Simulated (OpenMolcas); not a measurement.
**Run report: CH$_{4}$AlO$_{2}$, single-point calculation (part 1 of 3)**

- system: CH$_{4}$AlO$_{2}$, multiplicity 2
- method: HF/ANO-RCC-MB, ROHF, DKH2 (OpenMolcas 26.06)

The geometry comes from this level: PBE0-D4/def2-TZVP.

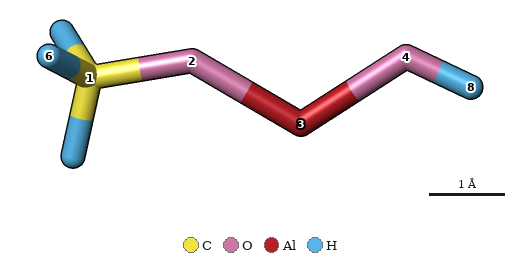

Figure 1. The structure (stick view, seen at a tilt; atoms are numbered from 1 in the order of the input). Sticks mark near contacts. Bond lengths as drawn: Al–O 1.68 to 1.70 Å, C–H 1.09 to 1.10 Å, C–O 1.39 Å and H–O 0.96 Å.

Key numbers:

| quantity | value |
| --- | --- |
| outcome | converged |
| total energy | −432.243331 hartree |
| basis functions | 28 |
| dipole moment | 3.10 debye |
| hardware | 1 thread of Arm Neoverse V2, 24 GiB of memory available, shared host |
| wall time | 3.6 s |
| peak memory | 0.41 GiB |

The input:
```
>>> EXPORT MOLCAS_PRINT=2

&GATEWAY
 COORD
 input.xyz
 BASIS
 ANO-RCC-MB
 GROUP
 NoSym

&SEWARD

&SCF
 UHF
 SPIN
 2
 PRORBITALS
 0

&RASSCF
 FILEORB
 $Project.UnaOrb
 SPIN
 2
 NACTEL
 1 0 0
 INACTIVE
 19
 RAS2
 1
 OUTORBITALS
 Canonical
 ORBLISTING
 Nothing
```

File input.xyz:
```
8

C      0.292700     1.365900    -0.669900
O     -0.035800     0.282500     0.144300
Al    -0.062600    -1.399600     0.093000
O     -0.601900    -2.191900     1.497900
H      0.661200     1.058300    -1.655900
H     -0.585400     2.002400    -0.820800
H      1.070000     1.971500    -0.192500
H     -0.646300    -3.146000     1.548200
```

Launched with:
```bash
export MOLCAS_MEM=1860
pymolcas step1.input > step1.log
```

Output:
```
--- Start Module: gateway ---

                                              &GATEWAY

                       available to each process: 1.9 GB of memory, 1 thread

++    Symmetry information:
      ---------------------

                    Character Table for C1

                             E
                    a        1  x, y, xy, Rz, z, xz, Ry, yz, Rx, I
--

++    Basis set information:
      ----------------------

      Basis set label: C.ANO-RCC...2S1P.

      Electronic valence basis set:
      ------------------
      Associated Effective Charge   6.000000 au
      Associated Actual Charge      6.000000 au
      Nuclear Model: Point charge

      Shell  nPrim  nBasis  Cartesian Spherical Contaminant
         s      14       2        X
         p       9       1        X

      Basis set label: O.ANO-RCC...2S1P.

      Electronic valence basis set:
      ------------------
      Associated Effective Charge   8.000000 au
      Associated Actual Charge      8.000000 au
      Nuclear Model: Point charge

      Shell  nPrim  nBasis  Cartesian Spherical Contaminant
         s      14       2        X
         p       9       1        X

      Basis set label: AL.ANO-RCC...3S2P.

      Electronic valence basis set:
      ------------------
      Associated Effective Charge  13.000000 au
      Associated Actual Charge     13.000000 au
      Nuclear Model: Point charge

      Shell  nPrim  nBasis  Cartesian Spherical Contaminant
         s      17       3        X
         p      12       2        X

      Basis set label: O.ANO-RCC...2S1P.

      Electronic valence basis set:
      ------------------
      Associated Effective Charge   8.000000 au
      Associated Actual Charge      8.000000 au
      Nuclear Model: Point charge

      Shell  nPrim  nBasis  Cartesian Spherical Contaminant
         s      14       2        X
         p       9       1        X

      Basis set label: H.ANO-RCC...1S.

      Electronic valence basis set:
      ------------------
      Associated Effective Charge   1.000000 au
      Associated Actual Charge      1.000000 au
      Nuclear Model: Point charge

      Shell  nPrim  nBasis  Cartesian Spherical Contaminant
         s       8       1        X
--

++    Molecular structure info:
      -------------------------

                    ************************************************
                    **** Cartesian Coordinates / bohr, angstrom ****
                    ************************************************

     Center  Label                x              y              z                     x              y              z
        1      C1               0.553123       2.581177      -1.265928              0.292700       1.365900      -0.669900
        2      O2              -0.067652       0.533848       0.272687             -0.035800       0.282500       0.144300
        3      AL3             -0.118297      -2.644861       0.175745             -0.062600      -1.399600       0.093000
        4      O4              -1.137426      -4.142091       2.830621             -0.601900      -2.191900       1.497900
        5      H5               1.249487       1.999897      -3.129197              0.661200       1.058300      -1.655900
        6      H6              -1.106246       3.783988      -1.551087             -0.585400       2.002400      -0.820800
        7      H7               2.022007       3.725595      -0.363772              1.070000       1.971500      -0.192500
        8      H8              -1.221330      -5.945078       2.925674             -0.646300      -3.146000       1.548200

                    ***************************************
                    *    InterNuclear Distances / bohr    *
                    ***************************************

               1 C1            2 O2            3 AL3           4 O4            5 H5            6 H6
    1 C1       0.000000
    2 O2       2.635195        0.000000
    3 AL3      5.462663        3.180589        0.000000
    4 O4       8.052452        5.436160        3.213828        0.000000
    5 H5       2.072338        3.931536        5.862359        8.884864        0.000000
    6 H6       2.069196        3.868881        6.729642        9.056658        3.350058        0.000000
    7 H7       2.069105        3.867688        6.742009        9.060168        3.349985        3.346504
    8 H8       9.665156        7.095477        4.435113        1.807440       10.290240       10.710246

               7 H7            8 H8
    7 H7       0.000000
    8 H8      10.717351        0.000000

                    *******************************************
                    *    InterNuclear Distances / angstrom    *
                    *******************************************

               1 C1            2 O2            3 AL3           4 O4            5 H5            6 H6
    1 C1       0.000000
    2 O2       1.394485        0.000000
    3 AL3      2.890717        1.683095        0.000000
    4 O4       4.261174        2.876692        1.700685        0.000000
    5 H5       1.096634        2.080479        3.102227        4.701667        0.000000
    6 H6       1.094972        2.047324        3.561173        4.792577        1.772774        0.000000
    7 H7       1.094923        2.046692        3.567718        4.794434        1.772736        1.770894
    8 H8       5.114580        3.754765        2.346961        0.956456        5.445361        5.667618

               7 H7            8 H8
    7 H7       0.000000
    8 H8       5.671378        0.000000

                    **************************************
                    *    Valence Bond Angles / degree    *
                    **************************************
                          Atom centers                 Phi
                      2 O2       1 C1       5 H5       112.72
                      2 O2       1 C1       6 H6       110.07
                      2 O2       1 C1       7 H7       110.02
                      5 H5       1 C1       6 H6       107.98
                      5 H5       1 C1       7 H7       107.98
                      6 H6       1 C1       7 H7       107.93
--

            Nuclear Potential Energy            149.18141852 au

--- Stop Module: gateway /rc=_RC_ALL_IS_WELL_ ---

--- Start Module: seward ---

                                              &SEWARD

                       available to each process: 1.9 GB of memory, 1 thread

               SEWARD will generate:
                  Multipole Moment integrals up to order  2
                  Kinetic Energy integrals
                  Nuclear Attraction integrals (point charge)
                  One-Electron Hamiltonian integrals
                  Velocity integrals
                  Relativistic Douglas-Kroll-Hess integrals:
                    - Parametrization         : EXP
                    - DKH order of Hamiltonian: 2
                    - DKH order of Properties : 0
                         - multipole moment operators
                         - electric potential operators
                         - contact operators
                  Orbital angular momentum around ( -0.1984  -1.2601   0.4940 )
                  Velocity quadrupole around ( -0.1984  -1.2601   0.4940 )
                  Atomic mean-field integrals
                  Two-Electron Repulsion integrals

                   Integrals are discarded if absolute value <: 1.00E-14
                   Integral cutoff threshold is set to       <: 1.00E-16

            Nuclear Potential Energy            149.18141852 au

      Basis set specifications :
      Symmetry species         a
      Basis functions           28

--- Stop Module: seward /rc=_RC_ALL_IS_WELL_ ---
--- Module seward spent 1 second ---

--- Start Module: scf ---

                                                &SCF

                       available to each process: 1.9 GB of memory, 1 thread

++    Input section:
      --------------

      Header of the integral files:

      Cartesian coordinates in angstrom:
      -----------------------------------------------------
      No.  Label        X            Y            Z
      -----------------------------------------------------
       1   C1         0.29270000   1.36590000  -0.66990000
       2   O2        -0.03580000   0.28250000   0.14430000
       3   AL3       -0.06260000  -1.39960000   0.09300000
       4   O4        -0.60190000  -2.19190000   1.49790000
       5   H5         0.66120000   1.05830000  -1.65590000
       6   H6        -0.58540000   2.00240000  -0.82080000
       7   H7         1.07000000   1.97150000  -0.19250000
       8   H8        -0.64630000  -3.14600000   1.54820000
      -----------------------------------------------------
      Nuclear repulsion energy =  149.18141852
--

++    Orbital specifications:
      -----------------------

      Symmetry species               1
                                     a
      Frozen orbitals                0
      Occupied orbitals alpha       20
      Occupied orbitals beta        19
      Secondary orbitals alpha       8
      Secondary orbitals beta        9
      Deleted orbitals               0
      Total number of orbitals      28
      Number of basis functions     28
--

      Molecular charge                           0.000

++    Optimization specifications:
      ----------------------------

      SCF Algorithm: Conventional USCF
      D(i)-D(i-1) density differences are used
      Number of density matrices in core                 5
      Maximum number of NDDO SCF iterations            400
      Maximum number of HF SCF iterations              400
      Threshold for SCF energy change             1.00E-09
      Threshold for density matrix                1.00E-04
      Threshold for Fock matrix                   1.50E-04
      Threshold for linear dependence             1.00E-09
      Threshold at which DIIS is turned on        1.50E-01
      Maximum depth in the DIIS procedure                5
      Maximum depth in the BFGS Hessian update          30
      Threshold at which QNR/C2DIIS is turned on  7.50E-02
      Threshold for Norm(delta) (QNR/C2DIIS)      1.00E-03
      All orbitals punched on: UHFORB
--

      Input vectors read from INPORB
      Orbital file label: *Guess orbitals

++ Convergence information
                               UHF SCF        iterations: Energy and convergence statistics

Iter     Tot. SCF        One-elec.       Two-elec.     Energy      Max Dij or  Max Fij      DNorm      TNorm      AccCon     Time
         Energy          Energy          Energy        Change      Delta Norm                                                in Sec.
   1  -431.951579681  -896.624134954   315.491136749   0.00E+00    3.72E-01*   1.96E-01*    8.94E+00   8.55E+01   None         0.
   2  -432.209418603  -894.122954659   312.732117532  -2.58E-01*   1.38E-01*   5.90E-02*    2.53E+00   8.52E+01   EDIIS        0.
   3  -432.238977533  -895.764546445   314.344150387  -2.96E-02*   7.75E-02*   2.11E-02*    7.35E-01   8.54E+01   c2DIIS       0.
   4  -432.243528105  -895.218365588   313.793418958  -4.55E-03*   1.50E-02*   1.57E-02*    2.97E-01   8.53E+01   c2DIIS       0.
   5  -432.244354444  -895.264595146   313.838822178  -8.26E-04*   1.45E-02*   1.82E-03*    6.55E-02   8.53E+01   QNRc2DIIS    0.
   6  -432.244410492  -895.255861041   313.830032025  -5.60E-05*   2.01E-02*   1.26E-03*    3.05E-02   8.53E+01   QNRc2DIIS    0.
   7  -432.244442270  -895.257708124   313.831847329  -3.18E-05*   3.12E-03*   3.31E-04*    4.25E-02   8.53E+01   QNRc2DIIS    0.
   8  -432.244444027  -895.257263615   313.831401063  -1.76E-06*   2.23E-03*   1.48E-04     6.08E-03   8.53E+01   QNRc2DIIS    0.
   9  -432.244444519  -895.257526973   313.831663930  -4.91E-07*   6.00E-04    5.18E-05     4.22E-03   8.53E+01   QNRc2DIIS    0.
  10  -432.244444558  -895.257080156   313.831217073  -3.96E-08*   1.39E-04    1.89E-05     1.16E-03   8.53E+01   QNRc2DIIS    0.
  11  -432.244444562  -895.257333436   313.831470350  -3.54E-09*   6.11E-05    5.80E-06     2.54E-04   8.53E+01   QNRc2DIIS    0.
  12  -432.244444562  -895.257298198   313.831435112  -6.20E-10    2.45E-05    2.11E-06     1.24E-04   8.53E+01   QNRc2DIIS    0.

       Convergence after  12 Iterations
--

 *****************************************************************************************************************************
 *                                             SCF/KS-DFT Program, Final results                                             *
 *                                                       Final Results                                                       *
 *****************************************************************************************************************************

::    Total SCF energy                               -432.2444445623
      One-electron energy                            -895.2572981985
      Two-electron energy                             313.8314351116
      Nuclear repulsion energy                        149.1814185245
      Kinetic energy (interpolated)                   437.3618872680
      Virial theorem                                    0.9882992943
      Total spin, S(S+1)                                0.7559794726
      Total spin, S                                     0.5029852804
      Max non-diagonal density matrix element           0.0000097730
      Max non-diagonal Fock matrix element              0.0000012401

      No orbitals printed

++    Static properties:
      ------------------

      LoProp Charges per center

                   C1       O2       AL3      O4       H5       H6       H7       H8
      Nuclear      6.0000   8.0000  13.0000   8.0000   1.0000   1.0000   1.0000   1.0000
      Electronic  -6.1524  -8.5191 -12.1980  -8.6443  -0.9188  -0.9050  -0.9048  -0.7576

      Total       -0.1524  -0.5191   0.8020  -0.6443   0.0812   0.0950   0.0952   0.2424
--

      No orbitals printed

++    Molecular charges:
      ------------------

      Mulliken charges per centre
      ---------------------------

                            C1                      O2                      AL3                     O4                      H5                      H6
                     alpha        beta       alpha        beta       alpha        beta       alpha        beta       alpha        beta       alpha        beta
      Total        3.1450      3.1516      4.4068      4.3333      6.3285      5.4916      4.4939      4.3921      0.4360      0.4318      0.4229      0.4232
      Total              6.2965                  8.7401                 11.8201                  8.8860                  0.8678                  0.8462

      Charge           -0.2965                 -0.7401                  1.1799                 -0.8860                  0.1322                  0.1538

                            H7                      H8
                     alpha        beta       alpha        beta
      Total        0.4228      0.4231      0.3440      0.3534
      Total              0.8459                  0.6974

      Charge            0.1541                  0.3026

      Total electronic charge=   39.000000

      Total            charge=   -0.000000
--

++    Static properties:
      ------------------

      LoProp Charges per center

                   C1       O2       AL3      O4       H5       H6       H7       H8
      Nuclear      6.0000   8.0000  13.0000   8.0000   1.0000   1.0000   1.0000   1.0000
      Electronic  -6.1524  -8.5191 -12.1980  -8.6443  -0.9188  -0.9050  -0.9048  -0.7576

      Total       -0.1524  -0.5191   0.8020  -0.6443   0.0812   0.0950   0.0952   0.2424
--

++    Natural Bond Order analysis
      ---------------------------
      Based on LoProp computed density
      -------------------------------------------------------------------------------------
      Atom A       Atom B       Bond Order
      -------------------------------------------------------------------------------------
      NBO located      0.996 non-bonded electrons on atom C1
      NBO located      1.002 non-bonded electrons on atom O2
      NBO located      1.002 non-bonded electrons on atom O2
      NBO located      0.967 non-bonded electrons on atom O2
      NBO located      0.995 non-bonded electrons on atom AL3
      NBO located      0.996 non-bonded electrons on atom AL3
      NBO located      1.000 non-bonded electrons on atom AL3
      NBO located      0.998 non-bonded electrons on atom AL3
      NBO located      0.999 non-bonded electrons on atom AL3
      NBO located      0.999 non-bonded electrons on atom O4
      NBO located      0.991 non-bonded electrons on atom O4
      The remaining   10.290 electrons are to be considered as diffuse
--

++    Molecular orbitals:
      -------------------

      Title: Natural orbitals

      Molecular orbitals for symmetry species 1: a

          Orbital            1         2         3         4         5         6         7         8         9        10
          Energy          -58.6732  -20.4178  -20.4172  -11.3762   -4.9821   -3.2502   -2.9781   -3.2555   -1.0268   -1.0520
          Occ. No.          2.0000    2.0000    2.0000    2.0000    2.0000    2.0000    2.0000    2.0000    2.0000    2.0000
```
